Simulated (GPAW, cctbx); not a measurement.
# Where the spherical-atom model fails for ZrCu

ZrCu (space group Pm3̄m, No. 221), a = 3.273 Å. X-ray intensities were simulated from a PBE density from GPAW (a 450 eV cutoff and 7 × 7 × 7 k-points), with known thermal motion and noise (60,000 counts for the strongest reflection, and 1 % on top), and then refined in cctbx with spherical atoms, as is usual. The goodness of fit tells how far the misfit exceeds the noise, for three ranges of the data; d is the spacing of the reflecting planes.

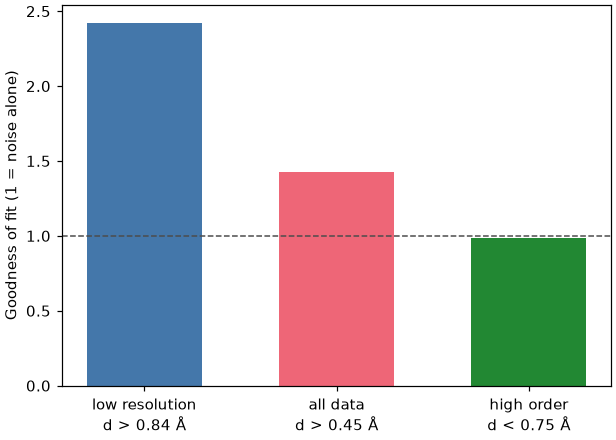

With the low-resolution data alone the goodness of fit is 2.4, with the high-order data 1.0. Electrons moved by bonding scatter mostly to low angles, and spherical atoms can't follow them there. In all three fits the displacement parameters stay within 5 % or three standard uncertainties of the true ones.

| data | unique reflections | goodness of fit | R1 (%) |
| --- | --- | --- | --- |
| low resolution | 14 | 2.42 | 0.35 |
| all data | 63 | 1.43 | 0.27 |
| high order | 43 | 0.98 | 0.20 |

Run times and hardware (ZrCu), on shared hosts:

| program | run | level | atoms | k-mesh | cutoff | hardware | runs | wall time |
| --- | --- | --- | --- | --- | --- | --- | --- | --- |
| GPAW | SCF and density | PBE | 2 | 7×7×7 | 450 eV | 4 MPI ranks of Arm Neoverse N1 | 1 | 12 s |
| cctbx | simulated reflections | – | – | – | – | 1 thread of Arm Neoverse N1 | 1 | 0.52 s |
| cctbx | refinement | – | – | – | – | 1 thread of Arm Neoverse N1 | 3 | 0.54 to 0.57 s each |

Each time is that of one step. Some steps read the files of earlier runs, which need not all be listed here.
